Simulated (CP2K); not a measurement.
# HF/STO-3G run of C2H5N (ethanimine)

Aim: the vertical ionisation energy of C2H5N (ethanimine) at HF/STO-3G, from 2 runs. 

The calculation is run with CP2K 2026.2.

## Step 1: The structure to begin with

C2H5N has 8 atoms, charge 0, and is taken as a singlet. SMILES: `[H]/N=C\C`. The shape is that of a PBE0-D4/def2-TZVP optimisation.

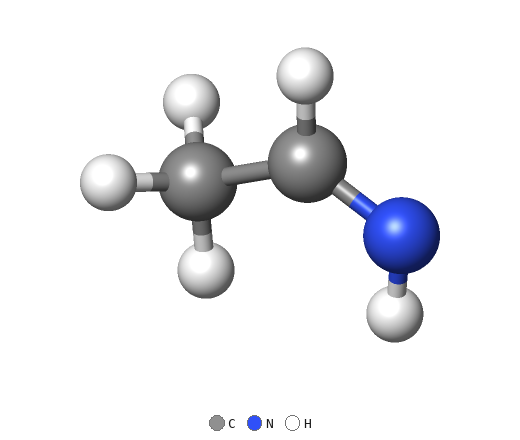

The structure, seen from a chosen angle (carbon grey, nitrogen blue, hydrogen white).

## Step 2: A single-point energy at HF/STO-3G

Contents of qs.inp:

```
&FORCE_EVAL
   METHOD QS
   &DFT
      BASIS_SET_FILE_NAME ./sto_3g.basis
      POTENTIAL_FILE_NAME POTENTIAL
      # Quickstep
      &QS
         METHOD GAPW
         EPS_DEFAULT 1.0E-10
      &END
      &MGRID
         CUTOFF 280
         REL_CUTOFF 50
         NGRIDS 4
      &END
      &POISSON
         PERIODIC NONE
         POISSON_SOLVER WAVELET
      &END
      # SCF settings
      &SCF
         SCF_GUESS ATOMIC
         EPS_SCF 1.0E-07
         MAX_SCF 150
         ADDED_MOS 3
         &DIAGONALIZATION
            ALGORITHM STANDARD
         &END
         &MIXING
            METHOD DIRECT_P_MIXING
            ALPHA 0.4
         &END
      &END
      &XC
         &XC_FUNCTIONAL NONE
         &END
         # exact exchange
         &HF
            FRACTION 1
            &SCREENING
               EPS_SCHWARZ 1.0E-10
            &END
            &MEMORY
               MAX_MEMORY 1050
            &END
         &END
      &END
      &PRINT
         &MOMENTS
            PERIODIC F
            REFERENCE COM
            MAX_MOMENT 1
         &END
         &MO ON
            ENERGIES T
            OCCUPATION_NUMBERS T
            NDIGITS 6
            &EACH
               QS_SCF 0
            &END
            ADD_LAST NUMERIC
         &END
         &LOWDIN ON
         &END
         &HIRSHFELD OFF
         &END
      &END
   &END
   # structure
   &SUBSYS
      # vacuum box
      &CELL
         ABC 13.3 13.3 13.3
         PERIODIC NONE
      &END
      &COORD
         C      6.064000     7.453350     6.672550
         C      7.198300     6.690450     7.272850
         N      7.233000     5.466450     7.582150
         H      6.366800     7.894250     5.717850
         H      5.192900     6.816050     6.508350
         H      5.778500     8.284250     7.324950
         H      8.107100     7.271150     7.465050
         H      6.341000     5.015750     7.364650
      &END
      &KIND C
         BASIS_SET STO-3G
         POTENTIAL ALL
         LEBEDEV_GRID 194
         RADIAL_GRID 100
      &END
      &KIND N
         BASIS_SET STO-3G
         POTENTIAL ALL
         LEBEDEV_GRID 194
         RADIAL_GRID 100
      &END
      &KIND H
         BASIS_SET STO-3G
         POTENTIAL ALL
         LEBEDEV_GRID 194
         RADIAL_GRID 100
      &END
   &END
&END
&GLOBAL
   PROJECT qs
   RUN_TYPE ENERGY
   PRINT_LEVEL MEDIUM
&END
```

Run with:

```sh
$ OMP_NUM_THREADS=1 cp2k.psmp -i qs.inp > qs.out 2>&1
```

Standard output:

```text
CP2K| version string:                                       CP2K version 2026.2
[...]
 GLOBAL| Method name                                                        CP2K
[...]
 GLOBAL| Run type                                                         ENERGY
[...]
 DFT| Spin restricted Kohn-Sham (RKS) calculation                            RKS
 DFT| Multiplicity                                                             1
[...]
 DFT| Charge                                                                   0
[...]
 QS| Method:                                                                GAPW
[...]
 QS| Density cutoff [a.u.]:                                                140.0
[...]
 QS| Relative density cutoff [a.u.]:                                        25.0
[...]
                             - Atoms:                                          8
[...]
                             - Spherical basis functions:                     20
[...]
 Number of electrons:                                                         24
[...]
     1 P_Mix/Diag. 0.40E+00    4.9     1.16915852      -131.0367730726 -1.31E+02
[...]
    17 DIIS/Diag.  0.73E-07    3.2     0.00000004      -131.4123130761 -1.14E-13
  *** SCF run converged in    17 steps ***
[...]
  Overlap energy of the core charge distribution:               0.00000588340999
  Self energy of the core charge distribution:               -113.07743977563398
  Core Hamiltonian energy:                                    -18.05115620334804
  Hartree energy:                                              44.62954244592955
  Exchange-correlation energy:                                  0.00000000000000
  Hartree-Fock Exchange energy:                               -18.79892026398106
[...]
                     Mulliken Population Analysis
 #  Atom  Element  Kind  Atomic population                           Net charge
       1     C        1          6.196490                             -0.196490
       2     C        1          5.929967                              0.070033
       3     N        2          7.304645                             -0.304645
       4     H        3          0.925295                              0.074705
       5     H        3          0.934530                              0.065470
       6     H        3          0.925296                              0.074704
       7     H        3          0.933668                              0.066332
       8     H        3          0.850107                              0.149893
 # Total charge                             24.000000                 -0.000000
[...]
  Dipole moment [Debye]
    X= -0.1465215E+01 Y=  0.1314299E+01 Z= -0.8551530E+00  Total=      2.1460484
 ENERGY| Total FORCE_EVAL ( QS ) energy [hartree]           -131.412313076082739
[...]
```

It took 59 s on 1 thread of Intel Xeon at 2.70GHz, shared host; peak memory 0.91 GiB.

## Step 3: The doublet cation

Contents of molecule.xyz:

```xyz
8

C     -0.471200     0.591900    -0.316000
C      0.663100    -0.171000     0.284300
N      0.697800    -1.395000     0.593600
H     -0.168400     1.032800    -1.270700
H     -1.342300    -0.045400    -0.480200
H     -0.756700     1.422800     0.336400
H      1.571900     0.409700     0.476500
H     -0.194200    -1.845700     0.376100
```

Contents of calc.inp:

```
&global
 project_name calc
 run_type ENERGY
 print_level MEDIUM
&end global

&force_eval
 method QS
 &dft
  basis_set_file_name ./sto_3g.basis
  potential_file_name POTENTIAL
  charge 1
  multiplicity 2
  unrestricted_kohn_sham T
  &qs
   method GAPW
   eps_default 1.0E-10
  &end qs
  &mgrid
   cutoff 280
   rel_cutoff 50
   ngrids 4
  &end mgrid
  &poisson
   periodic NONE
   poisson_solver WAVELET
  &end poisson
  &scf
   scf_guess ATOMIC
   eps_scf 1.0E-06
   max_scf 30
   &ot ON
    minimizer DIIS
    preconditioner FULL_SINGLE_INVERSE
   &end ot
   &outer_scf
    eps_scf 1.0E-06
    max_scf 10
   &end outer_scf
  &end scf
  &xc
   &xc_functional NONE
   &end xc_functional
   &hf
    fraction 1
    &screening
     eps_schwarz 1.0E-10
     screen_on_initial_p F
    &end screening
    &interaction_potential
     potential_type COULOMB
    &end interaction_potential
    &memory
     max_memory 1050
    &end memory
   &end hf
  &end xc
  &print
   &moments
    periodic F
    reference COM
    max_moment 1
   &end moments
   &mo_cubes
    nlumo 3
    nhomo -1
    write_cube F
   &end mo_cubes
   &lowdin ON
   &end lowdin
   &hirshfeld OFF
   &end hirshfeld
  &end print
 &end dft
 &subsys
  &cell
   abc [angstrom] 13.3 13.3 13.3
   periodic NONE
  &end cell
  &topology
   coord_file_name molecule.xyz
   coord_file_format XYZ
   &center_coordinates
   &end center_coordinates
  &end topology
  &kind C
   basis_set STO-3G
   potential ALL
   lebedev_grid 194
   radial_grid 100
  &end kind
  &kind N
   basis_set STO-3G
   potential ALL
   lebedev_grid 194
   radial_grid 100
  &end kind
  &kind H
   basis_set STO-3G
   potential ALL
   lebedev_grid 194
   radial_grid 100
  &end kind
 &end subsys
&end force_eval
```

Run with:

```sh
$ OMP_NUM_THREADS=1 cp2k.psmp calc.inp > calc.out
```

Standard output (excerpt; [...] marks lines left out):

```text
CP2K| version string:                                       CP2K version 2026.2
[...]
 GLOBAL| Method name                                                        CP2K
[...]
 GLOBAL| Run type                                                         ENERGY
[...]
 DFT| Spin unrestricted (spin-polarized) Kohn-Sham calculation               UKS
 DFT| Multiplicity                                                             2
[...]
 DFT| Charge                                                                   1
[...]
 QS| Method:                                                                GAPW
[...]
 QS| Density cutoff [a.u.]:                                                140.0
[...]
 QS| Relative density cutoff [a.u.]:                                        25.0
[...]
                             - Atoms:                                          8
[...]
                             - Spherical basis functions:                     20
[...]
 Number of electrons:                                                         12
[...]
     1 OT DIIS     0.80E-01    5.8     0.53501459      -122.2001100776 -1.22E+02
[...]
    16 OT DIIS     0.80E-01    3.4     0.00000082      -131.1517042370 -7.80E-11
  *** SCF run converged in    16 steps ***
[...]
  Overlap energy of the core charge distribution:               0.00000588340999
  Self energy of the core charge distribution:               -113.07743977563398
  Core Hamiltonian energy:                                    -18.99954163199531
  Hartree energy:                                              45.44213074609527
  Exchange-correlation energy:                                  0.00000000000000
  Hartree-Fock Exchange energy:                               -18.37780288602815
[...]
                     Mulliken Population Analysis
 #  Atom  Element  Kind  Atomic population (alpha,beta) Net charge  Spin moment
       1     C        1         3.163974     3.024877    -0.188851     0.139097
       2     C        1         2.646444     3.149716     0.203840    -0.503272
       3     N        2         4.179554     2.823670    -0.003224     1.355885
       4     H        3         0.412420     0.429490     0.158090    -0.017070
[...]
  Dipole moment [Debye]
    X=  0.2917404E-01 Y= -0.8635563E+00 Z=  0.2198222E+00  Total=      0.8915730
[...]
 HOMO - LUMO gap [eV] :   14.165320
 ENERGY| Total FORCE_EVAL ( QS ) energy [hartree]           -131.151704237027104
[...]
```

Run time: 7.7 min. Hardware: 1 thread of Intel Xeon at 2.70GHz, shared host; peak memory 0.96 GiB.

## Step 4: Results

Level: HF/STO-3G.

| quantity | value |
| --- | --- |
| singlet C2H5N: total energy | -131.41231 Eh |
| singlet C2H5N: dipole moment | 2.15 D |
| singlet C2H5N: HOMO energy | -9.44 eV |
| singlet C2H5N: LUMO energy | 8.25 eV |
| singlet C2H5N: HOMO–LUMO gap | 17.69 eV |
| doublet cation: total energy | -131.15170 Eh |
| doublet cation: HOMO energy (highest over α and β) | -19.08 eV |
| doublet cation: LUMO energy (lowest over α and β) | -4.92 eV |
| doublet cation: ⟨S²⟩ | 0.896 |
| vertical ionisation energy (to the doublet cation) | 7.092 eV |

What this shows: Removing an electron at fixed nuclei costs 7.09 eV (684 kJ/mol). The negative HOMO energy of the first species, 9.44 eV, lies 2.35 eV above that difference. In a minimal basis such a difference can be off by several eV, whatever the method. ⟨S²⟩ (doublet cation) is 0.90 where a pure doublet has 0.75: the reference is spin-contaminated.
